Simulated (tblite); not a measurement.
Geometry relaxation of Ge$_{2}$N$_{2}$H$_{9}$ (charge +1) (part 1 of 2)

- system: Ge$_{2}$N$_{2}$H$_{9}$, charge +1, SMILES [NH3+][N]([GeH3])[GeH3]
- method: GFN2-xTB geometry optimisation, gas phase (tblite 0.8.0)

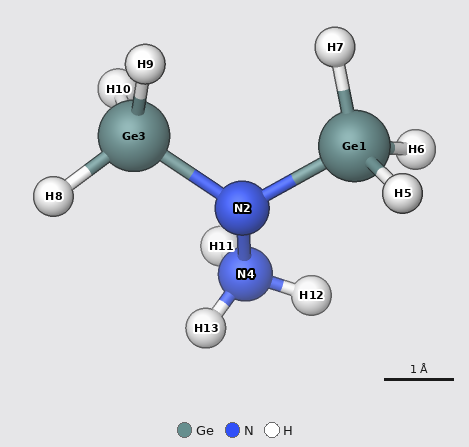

*The input geometry (ball-and-stick view, seen at a tilt; atoms are numbered from 1 in the order of the input). Sticks mark near contacts.*

Bond lengths as drawn: Ge–H 1.50 to 1.52 Å, Ge–N 1.90 to 1.91 Å, H–N 1.01 to 1.02 Å and N–N 1.44 Å.

### Summary

| quantity | value |
| --- | --- |
| outcome | converged |
| total energy | −375.4779 eV |
| hardware | 1 CPU thread, shared host |
| wall time | 4.4 s |
| peak memory | 0.18 GiB |

### The input
```
{"job": {"kind": "relax", "xc": "GFN2-xTB", "basis": "xTB"}, "charge": 1, "multiplicity": 1}
Ge     1.079960     0.628240    -1.638679
N      1.126865     0.671588     0.271219
Ge     0.280091     2.162997     1.098032
N      0.935728    -0.592542     0.924546
H      2.482511     0.541117    -2.158568
H      0.314639    -0.602972    -2.103116
H      0.395936     1.877183    -2.161988
H      0.920030     2.419940     2.445980
H      0.449590     3.371370     0.225714
H     -1.184785     1.903206     1.262734
H     -0.027467    -0.684903     1.227964
H      1.188454    -1.342058     0.277681
H      1.527338    -0.641647     1.739522
```

The first line tells a small driver script what to run in tblite; the rest is the geometry in Å.

Launched with:
```bash
OMP_NUM_THREADS=1 python <driver script> task.json out
```

### What the program printed
```
step      E/eV     max force
  0    -375.18404    1.048
  1    -375.24150    0.625
  2    -375.28184    0.382
  3    -375.29637    0.349
  4    -375.32004    0.369
  5    -375.33609    0.346
  6    -375.35023    0.341
  7    -375.36133    0.278
  8    -375.36957    0.222
  9    -375.37551    0.174
 10    -375.38024    0.176
 11    -375.38373    0.151
 12    -375.38617    0.108
 13    -375.38793    0.120
 14    -375.38978    0.136
 15    -375.39218    0.150
 16    -375.39494    0.124
 17    -375.39763    0.144
 18    -375.40029    0.146
 19    -375.40304    0.154
 20    -375.40560    0.145
 21    -375.40780    0.120
 22    -375.40991    0.118
 23    -375.41252    0.163
 24    -375.41592    0.167
 25    -375.41911    0.118
 26    -375.42082    0.098
 27    -375.42180    0.070
 28    -375.42281    0.104
 29    -375.42374    0.099
 30    -375.42445    0.064
 31    -375.42488    0.047
 32    -375.42517    0.043
 33    -375.42544    0.054
 34    -375.42572    0.052
 35    -375.42597    0.037
 36    -375.42613    0.034
 37    -375.42623    0.026
 38    -375.42630    0.025
 39    -375.42638    0.024
 40    -375.42648    0.028
 41    -375.42661    0.030
 42    -375.42677    0.035
 43    -375.42700    0.044
 44    -375.42737    0.050
 45    -375.42796    0.059
 46    -375.42869    0.064
 47    -375.42934    0.064
 48    -375.42983    0.061
 49    -375.43023    0.048
 50    -375.43071    0.058
 51    -375.43122    0.050
 52    -375.43171    0.058
 53    -375.43219    0.069
 54    -375.43273    0.062
 55    -375.43338    0.092
 56    -375.43408    0.062
 57    -375.43481    0.054
 58    -375.43507    0.055
 59    -375.43597    0.062
 60    -375.43698    0.079
 61    -375.43859    0.088
 62    -375.44010    0.091
 63    -375.44143    0.094
 64    -375.44240    0.106
 65    -375.44361    0.091
 66    -375.44561    0.101
 67    -375.44934    0.115
 68    -375.45396    0.184
 69    -375.45823    0.172
 70    -375.45432    0.300
 71    -375.46380    0.169
 72    -375.46530    0.120
 73    -375.46814    0.078
 74    -375.46884    0.059
 75    -375.46960    0.052
 76    -375.46993    0.047
 77    -375.47027    0.039
 78    -375.47050    0.038
 79    -375.47074    0.044
 80    -375.47101    0.050
 81    -375.47136    0.063
 82    -375.47179    0.070
 83    -375.47224    0.051
 84    -375.47256    0.034
 85    -375.47274    0.034
 86    -375.47287    0.033
 87    -375.47303    0.036
 88    -375.47321    0.031
 89    -375.47335    0.027
 90    -375.47343    0.016
 91    -375.47346    0.016
 92    -375.47349    0.013
 93    -375.47353    0.021
 94    -375.47359    0.024
 95    -375.47366    0.027
 96    -375.47372    0.023
 97    -375.47378    0.019
 98    -375.47382    0.013
 99    -375.47386    0.018
100    -375.47389    0.021
101    -375.47392    0.014
102    -375.47394    0.013
103    -375.47397    0.013
104    -375.47400    0.021
105    -375.47404    0.026
106    -375.47410    0.025
107    -375.47417    0.027
108    -375.47423    0.022
109    -375.47430    0.029
110    -375.47438    0.029
111    -375.47450    0.038
112    -375.47465    0.047
113    -375.47483    0.039
114    -375.47502    0.049
115    -375.47523    0.051
116    -375.47545    0.041
117    -375.47567    0.045
118    -375.47584    0.030
119    -375.47593    0.017
120    -375.47600    0.020
121    -375.47606    0.027
122    -375.47611    0.030
123    -375.47618    0.024
124    -375.47629    0.019
125    -375.47636    0.019
126    -375.47642    0.017
127    -375.47646    0.016
128    -375.47649    0.013
129    -375.47652    0.013
130    -375.47656    0.016
131    -375.47659    0.017
132    -375.47662    0.016
133    -375.47665    0.013
134    -375.47668    0.012
135    -375.47670    0.011
136    -375.47672    0.013
137    -375.47675    0.014
138    -375.47679    0.020
139    -375.47686    0.025
140    -375.47695    0.025
141    -375.47705    0.028
142    -375.47714    0.024
143    -375.47721    0.024
144    -375.47731    0.036
145    -375.47743    0.045
146    -375.47758    0.048
147    -375.47772    0.042
148    -375.47781    0.033
149    -375.47786    0.028
150    -375.47789    0.017
151    -375.47791    0.012
152    -375.47792    0.007
```

### Trajectory as extended XYZ (Å, eV, eV/Å), 27 frames, from step=0 to step=152
```
13
Properties=species:S:1:pos:R:3:forces:R:3 step=0 energy=-375.18404
Ge    1.0800    0.6282   -1.6387   -0.1480   0.3790  -0.7490
N     1.1269    0.6716    0.2712   -0.2260   0.4180  -0.4330
Ge    0.2801    2.1630    1.0980    0.1170   0.8220   0.1740
N     0.9357   -0.5925    0.9245   -0.0160   0.5760  -0.5950
H     2.4825    0.5411   -2.1586    0.0230  -0.0290   0.2570
H     0.3146   -0.6030   -2.1031    0.0700   0.0740   0.3850
H     0.3959    1.8772   -2.1620    0.1690  -0.3240   0.2930
H     0.9200    2.4199    2.4460    0.0010  -0.3470  -0.2330
H     0.4496    3.3714    0.2257    0.1350  -0.3300  -0.0030
H    -1.1848    1.9032    1.2627   -0.0520  -0.3230   0.0050
H    -0.0275   -0.6849    1.2280   -0.7330  -0.3860   0.2380
H     1.1885   -1.3421    0.2777    0.0270  -0.3980  -0.1650
H     1.5273   -0.6416    1.7395    0.6330  -0.1320   0.8250
13
Properties=species:S:1:pos:R:3:forces:R:3 step=6 energy=-375.35023
Ge    1.0817    0.6471   -1.7067   -0.0370   0.1100   0.3200
N     1.0430    0.7185    0.2141   -0.1100  -0.1410   0.0940
Ge    0.2646    2.2246    1.1061    0.1340  -0.1310  -0.1370
N     0.9256   -0.5496    0.9128   -0.0480   0.1010  -0.1560
H     2.5089    0.5355   -2.1065    0.0920  -0.0040   0.0470
H     0.3198   -0.6011   -2.0192   -0.0490  -0.1230   0.0240
H     0.3923    1.8848   -2.1358    0.0140   0.0200  -0.0590
H     0.9479    2.3413    2.4339    0.0420  -0.1180  -0.0690
H     0.4931    3.3609    0.1826    0.0190  -0.0350   0.0290
H    -1.1716    1.8367    1.2663   -0.0780  -0.0150   0.0440
H    -0.0389   -0.7342    1.2337   -0.1310   0.0780   0.0940
H     1.1767   -1.3311    0.2913    0.0990  -0.0140  -0.2150
H     1.5459   -0.6218    1.7385    0.0520   0.2720  -0.0160
13
Properties=species:S:1:pos:R:3:forces:R:3 step=12 energy=-375.38617
Ge    1.0786    0.6557   -1.6851   -0.0050  -0.0560  -0.0450
N     0.9866    0.7183    0.2000   -0.0020  -0.0130   0.0010
Ge    0.2636    2.2138    1.0926   -0.0570  -0.0540   0.0090
N     0.9085   -0.5403    0.8973    0.0220   0.1020  -0.0130
H     2.5203    0.5356   -2.0585   -0.0080   0.0060   0.0520
H     0.3248   -0.6127   -1.9732    0.0160  -0.0230  -0.0380
H     0.3995    1.8892   -2.1427    0.0150  -0.0010  -0.0640
H     0.9745    2.2721    2.4045    0.0650  -0.0480   0.0240
H     0.5156    3.3454    0.1749   -0.0180   0.0090   0.0290
H    -1.1704    1.8174    1.2805   -0.0450   0.0780   0.0390
H    -0.0501   -0.7346    1.2507    0.1010  -0.0140  -0.0350
H     1.1863   -1.3071    0.2588   -0.0450   0.0440   0.0860
H     1.5509   -0.5412    1.7112   -0.0390  -0.0300  -0.0450
13
Properties=species:S:1:pos:R:3:forces:R:3 step=18 energy=-375.40029
Ge    1.0687    0.6425   -1.6988    0.0400  -0.0290  -0.0800
N     0.9551    0.7337    0.1769   -0.0950  -0.0560   0.0430
Ge    0.2455    2.1977    1.1040   -0.0620   0.1140   0.0670
N     0.9107   -0.5115    0.8866   -0.0100  -0.1310   0.0610
H     2.5255    0.5366   -2.0015    0.0260  -0.0330  -0.0170
H     0.3358   -0.6412   -1.9832    0.0250   0.0260  -0.0400
H     0.4192    1.8769   -2.1921   -0.0270  -0.0110  -0.0550
H     1.0189    2.2008    2.3859   -0.0250  -0.0280   0.0140
H     0.5089    3.3360    0.2034   -0.0150   0.0840   0.0000
H    -1.2052    1.8626    1.3186    0.0750   0.0260   0.0370
H    -0.0339   -0.7330    1.2527   -0.0420   0.0440   0.0170
H     1.1828   -1.2877    0.2626    0.0730  -0.0250  -0.0390
H     1.5567   -0.5018    1.6959    0.0370   0.0190  -0.0080
13
Properties=species:S:1:pos:R:3:forces:R:3 step=24 energy=-375.41592
Ge    1.0738    0.6248   -1.7245   -0.0120   0.0860   0.1120
N     0.8594    0.7314    0.1524   -0.0280   0.1100  -0.1230
Ge    0.2245    2.2143    1.1274    0.1380  -0.0450  -0.0580
N     0.9045   -0.5043    0.8825   -0.0140   0.0530  -0.0500
H     2.5462    0.5174   -1.9459    0.0260  -0.0160  -0.0270
H     0.3642   -0.6619   -2.0193   -0.0060  -0.0640  -0.0600
H     0.4333    1.8438   -2.2757    0.0230  -0.0500   0.0150
H     1.0535    2.1071    2.3765   -0.0570   0.0600  -0.0190
H     0.4937    3.3710    0.2430   -0.0060  -0.0080   0.0670
H    -1.2197    1.9262    1.3915   -0.0270   0.0030   0.0460
H    -0.0252   -0.7345    1.2722   -0.0190  -0.1320   0.0540
H     1.2067   -1.2725    0.2615   -0.0450  -0.0280  -0.0150
H     1.5742   -0.4512    1.6696    0.0260   0.0300   0.0570
13
Properties=species:S:1:pos:R:3:forces:R:3 step=30 energy=-375.42445
Ge    1.0785    0.6155   -1.7297    0.0020  -0.0400  -0.0370
N     0.7929    0.7324    0.1289   -0.0140  -0.0610   0.0150
Ge    0.2244    2.2162    1.1321   -0.0180  -0.0070   0.0140
N     0.8964   -0.4932    0.8759   -0.0130  -0.0010   0.0010
H     2.5598    0.5027   -1.9216   -0.0280   0.0110   0.0120
H     0.3887   -0.6814   -2.0564    0.0290   0.0060   0.0020
H     0.4462    1.8174   -2.3188    0.0130   0.0100   0.0240
H     1.0599    2.0773    2.3690    0.0380   0.0350   0.0180
H     0.4874    3.3959    0.2847    0.0240   0.0250  -0.0130
H    -1.2160    1.9647    1.4454   -0.0330  -0.0130   0.0080
H    -0.0120   -0.7694    1.2924    0.0090   0.0170  -0.0010
H     1.2033   -1.2618    0.2562    0.0130   0.0200   0.0020
H     1.5793   -0.4047    1.6528   -0.0220  -0.0010  -0.0450
13
Properties=species:S:1:pos:R:3:forces:R:3 step=36 energy=-375.42613
Ge    1.0774    0.6082   -1.7345   -0.0040  -0.0080   0.0090
N     0.7655    0.7265    0.1203   -0.0170   0.0070   0.0190
Ge    0.2206    2.2164    1.1355   -0.0170   0.0050  -0.0010
N     0.8901   -0.4927    0.8716    0.0020   0.0020  -0.0010
H     2.5596    0.5037   -1.9099    0.0090   0.0050   0.0100
H     0.4021   -0.6937   -2.0652    0.0120   0.0040  -0.0060
H     0.4543    1.8155   -2.3184   -0.0090   0.0110  -0.0010
H     1.0730    2.0828    2.3661    0.0050   0.0040  -0.0220
H     0.4948    3.4018    0.2939   -0.0110  -0.0190  -0.0010
H    -1.2215    1.9674    1.4611    0.0330   0.0090  -0.0020
H    -0.0105   -0.7769    1.2989    0.0000   0.0020  -0.0110
H     1.2050   -1.2574    0.2517   -0.0090  -0.0090   0.0050
H     1.5784   -0.3901    1.6401    0.0060  -0.0140   0.0020
13
Properties=species:S:1:pos:R:3:forces:R:3 step=42 energy=-375.42677
Ge    1.0770    0.6078   -1.7324    0.0050   0.0110  -0.0010
N     0.7399    0.7234    0.1175    0.0190   0.0090  -0.0230
Ge    0.2179    2.2169    1.1367    0.0120   0.0020  -0.0140
N     0.8860   -0.4915    0.8698   -0.0050  -0.0170  -0.0050
H     2.5621    0.5074   -1.8909    0.0080   0.0130   0.0090
H     0.4165   -0.6989   -2.0716    0.0000   0.0020  -0.0050
H     0.4559    1.8145   -2.3215   -0.0040  -0.0040   0.0020
H     1.0874    2.0789    2.3518    0.0160   0.0030   0.0130
H     0.4916    3.3989    0.2939   -0.0110   0.0100  -0.0240
H    -1.2180    1.9755    1.4756   -0.0180   0.0040   0.0170
H    -0.0101   -0.7807    1.3005   -0.0110  -0.0170   0.0290
H     1.2019   -1.2557    0.2502   -0.0090  -0.0140  -0.0170
H     1.5810   -0.3849    1.6315   -0.0020   0.0000   0.0180
13
Properties=species:S:1:pos:R:3:forces:R:3 step=48 energy=-375.42983
Ge    1.0857    0.6217   -1.7180    0.0210  -0.0080  -0.0050
N     0.6899    0.6972    0.1193    0.0030  -0.0010   0.0150
Ge    0.2248    2.2219    1.1226    0.0020   0.0040   0.0310
N     0.8637   -0.5165    0.8703   -0.0270   0.0100  -0.0030
H     2.5767    0.5556   -1.8238    0.0260   0.0410  -0.0270
H     0.4796   -0.6969   -2.1050   -0.0220  -0.0090   0.0080
H     0.4411    1.8230   -2.2938    0.0210  -0.0170  -0.0100
H     1.1541    2.1275    2.2994   -0.0130  -0.0010  -0.0090
H     0.4542    3.3834    0.2336   -0.0080  -0.0370  -0.0030
H    -1.1975    1.9975    1.5319    0.0190  -0.0040   0.0160
H    -0.0208   -0.8111    1.3227    0.0050   0.0180   0.0170
H     1.1596   -1.2768    0.2345    0.0040   0.0030   0.0220
H     1.5779   -0.4149    1.6175   -0.0300   0.0020  -0.0530
13
Properties=species:S:1:pos:R:3:forces:R:3 step=54 energy=-375.43273
Ge    1.1062    0.6297   -1.7040   -0.0200  -0.0370  -0.0080
N     0.6127    0.6750    0.1112   -0.0110  -0.0070   0.0130
Ge    0.2291    2.2211    1.1199   -0.0450  -0.0170  -0.0390
N     0.8272   -0.5299    0.8642    0.0140   0.0100  -0.0050
H     2.6035    0.6274   -1.7492   -0.0030   0.0090  -0.0330
H     0.5417   -0.7014   -2.1244    0.0460   0.0330   0.0260
H     0.4452    1.8158   -2.2889    0.0100   0.0070  -0.0340
H     1.2295    2.1429    2.2341    0.0130   0.0090   0.0280
H     0.4128    3.3452    0.1757   -0.0060   0.0050   0.0200
H    -1.1693    2.0233    1.6157    0.0390  -0.0170   0.0160
H    -0.0334   -0.8315    1.3565   -0.0050   0.0380  -0.0160
H     1.1128   -1.2893    0.2233   -0.0430  -0.0300  -0.0050
H     1.5709   -0.4166    1.5769    0.0130  -0.0020   0.0370
13
Properties=species:S:1:pos:R:3:forces:R:3 step=60 energy=-375.43698
Ge    1.1245    0.6381   -1.7008    0.0630   0.0240   0.0170
N     0.6022    0.6621    0.1124    0.0400   0.0380  -0.0570
Ge    0.2336    2.2148    1.1149    0.0460   0.0250   0.0570
N     0.8067   -0.5418    0.8669    0.0020  -0.0090   0.0130
H     2.6242    0.6870   -1.7678   -0.0680  -0.0260   0.0220
H     0.5861   -0.6979   -2.1204    0.0350  -0.0410   0.0030
H     0.4525    1.8104   -2.3023   -0.0310   0.0060  -0.0040
H     1.2565    2.1825    2.2199   -0.0190  -0.0070  -0.0720
H     0.3775    3.3215    0.1430   -0.0170   0.0030   0.0390
H    -1.1396    2.0080    1.6707   -0.0030  -0.0330  -0.0180
H    -0.0539   -0.8094    1.3767   -0.0260   0.0070   0.0100
H     1.0544   -1.3189    0.2292   -0.0350   0.0230  -0.0030
H     1.5641   -0.4448    1.5688    0.0120  -0.0100  -0.0070
```

Hardware: one thread of Intel Xeon at 2.7 GHz. The machine was shared with other jobs.
